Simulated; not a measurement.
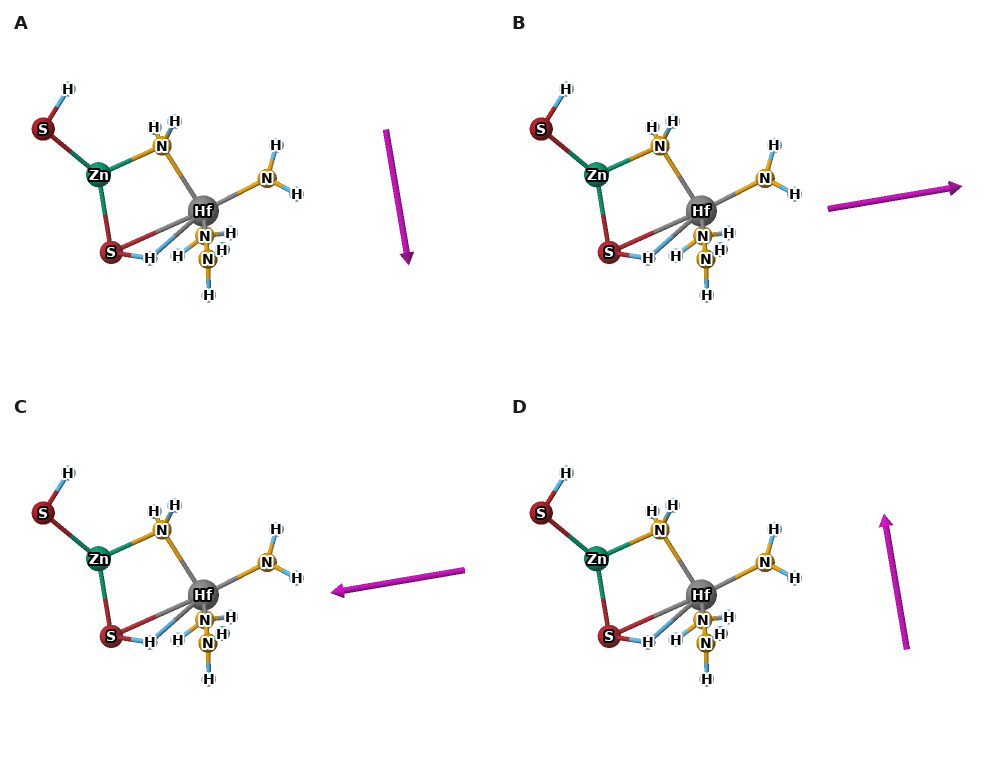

The same molecule four times, each with an arrow. The species is neutral and a spin singlet. Geometry: start. Method: RKS PBE0-D4/def2-SVP, core potentials on Hf.

Which arrow points along the dipole moment, from the negative to the positive end?

B. The dipole moment is 6.96 D.

Timing: the PBE0-D4/def2-SVP run behind this (18 atoms in its input) needed 2.4 min on one NVIDIA H100 GPU, with 4 threads of AMD EPYC 7R13. The host and GPU were shared with other jobs. The program was a development build.
